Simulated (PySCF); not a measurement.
Consider C$_{4}$H$_{7}$S$_{2}$ (SMILES C[C]1SCCS1) (doublet).

The calculation's input:

```
{"job": {"kind": "epr", "basis": "pcH-1"}, "charge": 0, "multiplicity": 2}
C      2.347521     0.159776    -0.154796
C      0.867075     0.127111    -0.075200
S     -0.080888    -0.439166    -1.416130
C     -1.625621     0.150937    -0.625754
C     -1.593491    -0.302750     0.816502
S      0.105724    -0.096038     1.482252
H      2.741962     0.748972     0.671963
H      2.790921    -0.839336    -0.098550
H      2.652487     0.608720    -1.099094
H     -2.470344    -0.272620    -1.164558
H     -1.637258     1.238385    -0.702967
H     -2.268399     0.279547     1.441596
H     -1.834078    -1.363053     0.907007
```

Command:

```sh
OMP_NUM_THREADS=1 python probes_run.py task.json out
```

Geometry: GFN2-xTB.

Level of theory: UKS B3LYP, pcH-1 on C H S, non-relativistic, mean-field spin-orbit, GIAO (PySCF).

What can the converged electron density, electron localisation function and spin density tell about the bonding?

C–C (1.48 Å): ρ is about 1.7 e/Å³ halfway; the ELF peaks at about 0.95 between the atoms (a covalent bond).
C–S (1.75 Å): ρ is about 1.4 e/Å³ halfway; the ELF peaks at about 0.90 between the atoms, as expected for a covalent bond.
C–H (1.09 Å): ρ at the midpoint is about 2 e/Å³; the ELF climbs to about 1 towards the hydrogen, as it does in any bond to H; an ordinary covalent bond to hydrogen.
C–S (1.84 Å): ρ at the midpoint is about 1.2 e/Å³; the ELF peaks at about 0.90 between the atoms, as expected for localised, covalent bonding.
The unpaired spin (1 electron) lies mostly on C2 (about 0.5), S6 (about 0.2) and S3 (about 0.2), in electrons by Hirshfeld's partition.

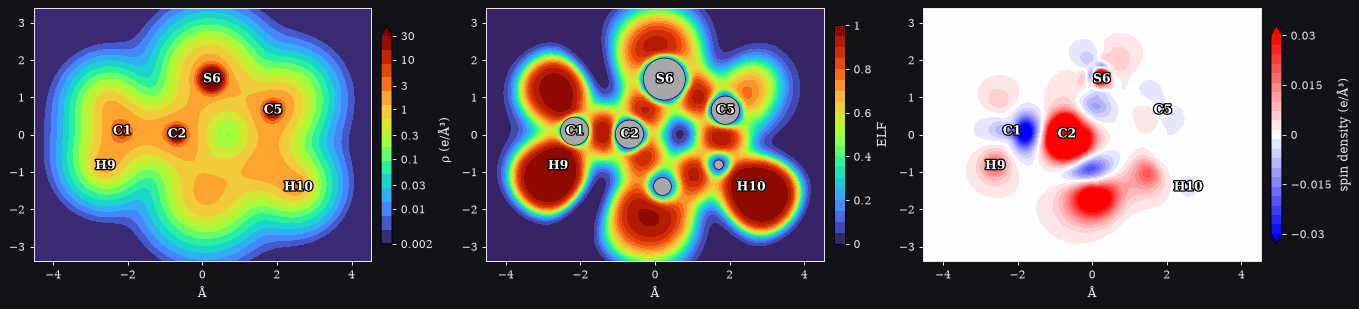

Computed electron density, electron localisation function and spin density on the plane of atoms C2, S6 and C5, in this order. Grey discs cover the atomic cores in the ELF map. 

Time and hardware: the PySCF run behind this (13 atoms in its input) took 68 s on one thread of Arm Neoverse V2, with a peak memory of 0.85 GiB. The host was shared, so the time is rough.
